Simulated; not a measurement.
# bcc Mo(110) / bcc W(110) interface: transmission and 2AR, part 2 of 2

How much resistance does one bcc Mo(110) / bcc W(110) interface add to a current across the layers?

unnamed code; plane-wave DFT, PBE, PAW files; ballistic transport by layer matching (Landauer), zero bias; PAW set soft_1 (the session's first sound run).

So far, transmission per spin nearest the Fermi level: step 2 (transmission: PBE) 0.718.

**6. Transmission: LDA**

The functional changes to LDA at the same atoms, which shifts d bands against the Fermi level. To save time only the energies from -0.06 to 0.06 eV are solved. The mesh is 48×48 and the cutoff, the files' own for this level, 420 eV.

This step: plane-wave DFT, LDA, PAW files; ballistic transport by layer matching (Landauer), zero bias; PAW set soft_1.

The input, input.yaml:

```yaml
crystal:
  lattice:
    - [1.57795, -2.2315582907, 0.0]
    - [1.57795, 2.2315582907, 0.0]
    - [0.0, 0.0, 44.6322306762]
  atoms:
    - { symbol: Mo, position: [0.0, 0.0, 0.0224053332] }
    - { symbol: Mo, position: [0.5, 0.5, 0.071982325] }
    - { symbol: Mo, position: [0.0, 0.0, 0.1215593167] }
    - { symbol: Mo, position: [0.5, 0.5, 0.1711363085] }
    - { symbol: Mo, position: [0.0, 0.0, 0.2207133003] }
    - { symbol: Mo, position: [0.5, 0.5, 0.270290292] }
    - { symbol: Mo, position: [0.0, 0.0, 0.3198672838] }
    - { symbol: Mo, position: [0.5, 0.5, 0.3694442756] }
    - { symbol: Mo, position: [0.0, 0.0, 0.4190212673] }
    - { symbol: Mo, position: [0.5, 0.5, 0.4685982591] }
    - { symbol: W, position: [0.0, 0.0, 0.5185982591] }
    - { symbol: W, position: [0.5, 0.5, 0.5690212673] }
    - { symbol: W, position: [0.0, 0.0, 0.6194442756] }
    - { symbol: W, position: [0.5, 0.5, 0.6698672838] }
    - { symbol: W, position: [0.0, 0.0, 0.720290292] }
    - { symbol: W, position: [0.5, 0.5, 0.7707133003] }
    - { symbol: W, position: [0.0, 0.0, 0.8211363085] }
    - { symbol: W, position: [0.5, 0.5, 0.8715593167] }
    - { symbol: W, position: [0.0, 0.0, 0.921982325] }
    - { symbol: W, position: [0.5, 0.5, 0.9724053332] }
kpoints:
  mp_grid: { grid: [14, 14, 1] }
hamiltonian:
  xc: lda
  pseudopotentials: { kind: paw, paw: { folder: soft_1 }, xc_functional: pbe }
scf:
  occupations: { method: fermi_dirac, width: 0.1 }
output:
  transmission:
    leads: [[4, 5], [14, 15]]
    kmesh: [48, 48]
    e_range: [-0.06, 0.06]
    de: 0.04
  write_potential: true
  write_density: true
  volumetric_format: npy
```

Run with:

```console
$ dft run input.yaml --threads 4 --pin off --max-ram 15360MiB --backend cpu --events-out ev --progress --plain --runs-dir out
```

Numbers of over 12 decimals in the logs are rounded to 6 here.

The log of the run:

```text
[...]
Crystal: 20 atoms, lattice volume = 314.326 Å³
Basis set: ecut = 420 eV, 6251 PW (Γ)
Bands: 168, of which v1, the nominal top of the filled ones, is band 140 counted from 1 (139 counted from 0)
Symmetry: 8 space group operations
[...]
k-points: 57 of 196
[...]
SCF iter   1: F=—  HF=-149744.964053 eV  |F-HF|=—  |Δ(HF+E_count)|=         —  Δρ=8.81e-2  dr2=1.03e2  ethr=3.10e-3  ⟨swp⟩=4.4  Hψ=34678  notcnv=0
[...]
SCF iter   9: F=-149735.582010 eV  HF=-149735.582011 eV  |F-HF|=9.30e-8  |Δ(HF+E_count)|=   2.71e-8  Δρ=1.02e-6  dr2=9.40e-8  ethr=3.57e-11  ⟨swp⟩=4.9  Hψ=23629  notcnv=0
SCF 1 converged in 9 iterations: F = -149735.582010 eV  dr2 = 9.40e-8
[...]
transmission: 2287 of 22838 steps passed
transmission: 4571 of 22838 steps passed
[...]
transmission: 22838 of 22838 steps passed
SCF converged after 9 iterations
Free energy (F): -149735.582010 eV
[...]
Internal energy: -149735.172813 eV  (E = F + TS)
E sigma→0 (E₀):  -149735.377412 eV
Entropy (-TS):   -0.409197 eV (-20.460 meV/atom)
Fermi energy:    21.500001 eV
[...]
--- Band table (eV; the first three rows and the last of 57) ---
  k-point 0: bands = [... 136 lower, 20.5797, 20.6309, 20.6328, 20.6627, 21.1195, 21.1601, 21.4444, 21.5255, ... 24 higher]
  k-point 1: bands = [... 136 lower, 20.4231, 20.4470, 20.7836, 20.8116, 21.0629, 21.1275, 21.3515, 21.3793, ... 24 higher]
  k-point 2: bands = [... 136 lower, 20.3783, 20.7711, 20.8353, 20.9235, 20.9478, 20.9797, 21.2540, 21.2649, ... 24 higher]
  k-point 56: bands = [... 136 lower, 21.9533, 22.0156, 22.3404, 22.3473, 22.5541, 22.5568, 22.8002, 23.0681, ... 24 higher]
--- Transmission ---
  basis      : 63 plane waves across, 38 finite elements along
  points     : 601, standing for a mesh of 48 x 48
[...]
channels       : 1.075521e0 a spin
[...]
slowest decay  : 0.0088 /Å at (0.3542, 0.1042)
[...]
channels       : 8.394097e-1 a spin
[...]
slowest decay  : 0.0159 /Å at (-0.3333, 0.2083)
  junction   : crystal 0 to crystal 1, 11.66 to 31.72 Å
    transmission   : 7.563825e-1 a spin
[...]
```

Run time: 2.7 min. Hardware: 4 threads of Arm Neoverse V1, shared host; peak memory 2.5 GiB.

This step gave:

| Quantity | Value |
| --- | --- |
| free energy | -149735.5820 eV |
| energy at zero smearing | -149735.3774 eV |
| Fermi energy | 21.50 eV |
| step of the lead's potential | 1.9 meV |
| step of the upper lead's potential | 0.7 meV |

Per spin. The transmission, zone mean by energy, zero at the Fermi level:

```csv
energy (eV),"transmission, zone mean"
-0.0600,0.742
-0.0200,0.756
0.0200,0.770
0.0600,0.779
```

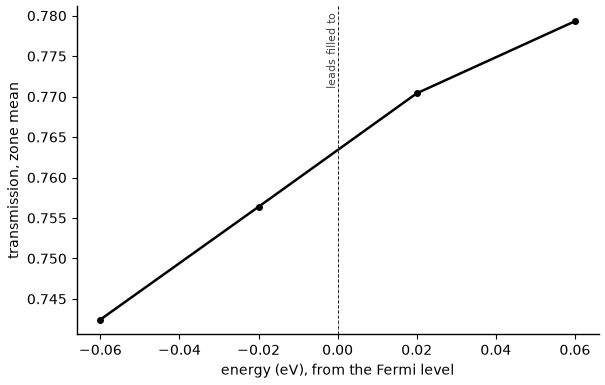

Transmission, zone mean, plotted against energy.

Over the solved energies the transmission per spin lies between 0.742 and 0.779, out of 1.09 channels of the lead on average (up to 1.12).

**7. Resistance: LDA**

This step: plane-wave DFT, LDA, PAW files; ballistic transport by layer matching (Landauer), zero bias; specific resistance of one interface, 1/T less the mean of the leads' 1/N; PAW set soft_1.

This step gave:

* area resistance: 0.2424 fΩ m²
* T over the leads' mean channel count: 0.7842
* twice the interface resistance (2AR, or 2AR* for magnets): 0.4847 fΩ m²

Twice the interface resistance is 0.485 fΩ m² here, against 0.540 in the first run; 78.4 % of the two leads' mean channel count pass, 76.7 % before.

**8. Transmission: r2SCAN, cutoff 500 eV**

The same with r2SCAN, the dearer rung. To save time only the energies from -0.06 to 0.06 eV are solved. The mesh is 48×48 and the cutoff, the files' own for this level, 500 eV.

This step: plane-wave DFT, r2SCAN, PAW files; ballistic transport by layer matching (Landauer), zero bias; PAW set soft_1.

Edit input.yaml of step 6 so:

```diff
@@ -29,4 +29,4 @@
 hamiltonian:
-  xc: lda
-  pseudopotentials: { kind: paw, paw: { folder: soft_1 }, xc_functional: pbe }
+  xc: r2scan
+  pseudopotentials: { kind: paw, paw: { folder: soft_1 } }
 scf:
```

The log of the run:

```text
[...]
Crystal: 20 atoms, lattice volume = 314.326 Å³
Basis set: ecut = 500 eV, 7847 PW (Γ), exchange–correlation on 80×80×1440 points (64 copies of the dense FFT grid, shifted against one another)
Bands: 168, of which v1, the nominal top of the filled ones, is band 140 counted from 1 (139 counted from 0)
Symmetry: 8 space group operations
[...]
k-points: 57 of 196
[...]
SCF iter   1: F=—  HF=-153663.792140 eV  |F-HF|=—  |Δ(HF+E_count)|=         —  Δρ=8.47e-2  dr2=1.23e2  dr2_τ=7.55e-1  ethr=3.10e-3  ⟨swp⟩=4.4  Hψ=33942  notcnv=0
[...]
SCF iter  12: F=-153658.914578 eV  HF=-153658.914578 eV  |F-HF|=6.53e-8  |Δ(HF+E_count)|=   6.46e-9  Δρ=1.81e-6  dr2=7.00e-8  dr2_τ=4.06e-9  ethr=3.57e-11  ⟨swp⟩=6.1  Hψ=21725  notcnv=0
SCF 1 converged in 12 iterations: F = -153658.914578 eV  dr2 = 7.00e-8
[...]
transmission: 2408 of 24040 steps passed
transmission: 4808 of 24040 steps passed
[...]
transmission: 24040 of 24040 steps passed
SCF converged after 12 iterations
Free energy (F): -153658.914578 eV
[...]
Internal energy: -153658.562882 eV  (E = F + TS)
E sigma→0 (E₀):  -153658.738730 eV
Entropy (-TS):   -0.351696 eV (-17.585 meV/atom)
Fermi energy:    21.720426 eV
[...]
--- Band table (eV; the first three rows and the last of 57) ---
  k-point 0: bands = [... 136 lower, 20.7163, 20.7598, 20.7731, 20.8369, 21.3311, 21.3815, 21.5150, 21.6137, ... 24 higher]
  k-point 1: bands = [... 136 lower, 20.6121, 20.6401, 20.9831, 21.0185, 21.1398, 21.2233, 21.5693, 21.6060, ... 24 higher]
  k-point 2: bands = [... 136 lower, 20.4619, 20.8398, 21.0299, 21.1067, 21.1281, 21.1671, 21.4065, 21.4868, ... 24 higher]
  k-point 56: bands = [... 136 lower, 22.3084, 22.3088, 22.6012, 22.6078, 22.9089, 22.9644, 22.9747, 23.3217, ... 24 higher]
--- Transmission ---
  basis      : 69 plane waves across, 40 finite elements along
  points     : 601, standing for a mesh of 48 x 48
[...]
channels       : 1.026042e0 a spin
[...]
slowest decay  : 0.0220 /Å at (0.2083, 0.0833)
[...]
channels       : 7.204861e-1 a spin
[...]
slowest decay  : 0.0123 /Å at (0.4167, 0.0208)
  junction   : crystal 0 to crystal 1, 11.66 to 31.72 Å
    transmission   : 6.600131e-1 a spin
[...]
```

Wall time 4.5 min (4 threads); peak memory 3.6 GiB; 17 min of CPU time.

This step gave:

| Quantity | Value |
| --- | --- |
| free energy | -153658.9146 eV |
| energy at zero smearing | -153658.7387 eV |
| Fermi energy | 21.72 eV |
| step of the lead's potential | 4.1 meV |
| step of the upper lead's potential | 2.3 meV |

Per spin. Transmission, zone mean against energy, zero at the Fermi level:

```csv
energy (eV),"transmission, zone mean"
-0.0600,0.652
-0.0200,0.660
0.0200,0.682
0.0600,0.703
```

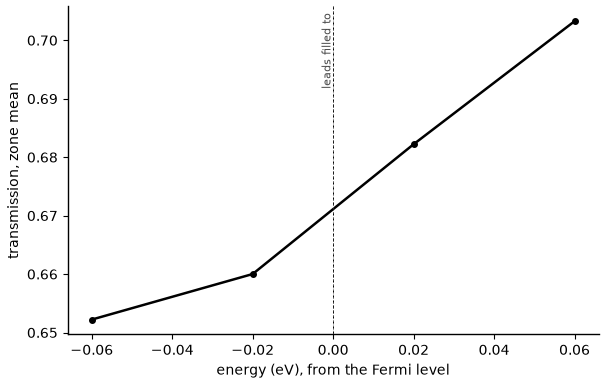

Transmission, zone mean against energy.

Over the solved energies the transmission per spin lies between 0.652 and 0.703, out of 1.04 channels of the lead on average (up to 1.09).

**9. Resistance: r2SCAN**

This step: plane-wave DFT, r2SCAN, PAW files; ballistic transport by layer matching (Landauer), zero bias; specific resistance of one interface, 1/T less the mean of the leads' 1/N; PAW set soft_1.

Numbers from this step:

* area resistance: 0.2894 fΩ m²
* T over the leads' mean channel count: 0.7609
* twice the interface resistance (2AR, or 2AR* for magnets): 0.5787 fΩ m²

Twice the interface resistance is 0.579 fΩ m² here, against 0.540 in the first run; 76.1 % of the two leads' mean channel count pass, 76.7 % before.

**10. What came out**

- 2AR, PBE: 0.540 fΩ m²
- 2AR, LDA: 0.485 fΩ m²
- 2AR, r2SCAN: 0.579 fΩ m²

What this shows: One interface gives 2AR = 0.540 fΩ m² (PBE). The functionals span 0.485 to 0.579 fΩ m². A mesh a third as fine gives 0.425 against 0.540 fΩ m². The formula assumes diffuse scattering between interfaces; layers sit on ideal sites at each metal's own atomic volume. Spin-orbit coupling is left out, which matters for W.

[Logs are printed without paths, hosts, clocks, repeated set-up lines and the standing remarks that a program may print on its own settings, such as how far it seeks lower states.]

[Hosts, paths, dates, database ids (printed as entryN), source tags and the programs' standing remarks are cut or masked in the printed files.]
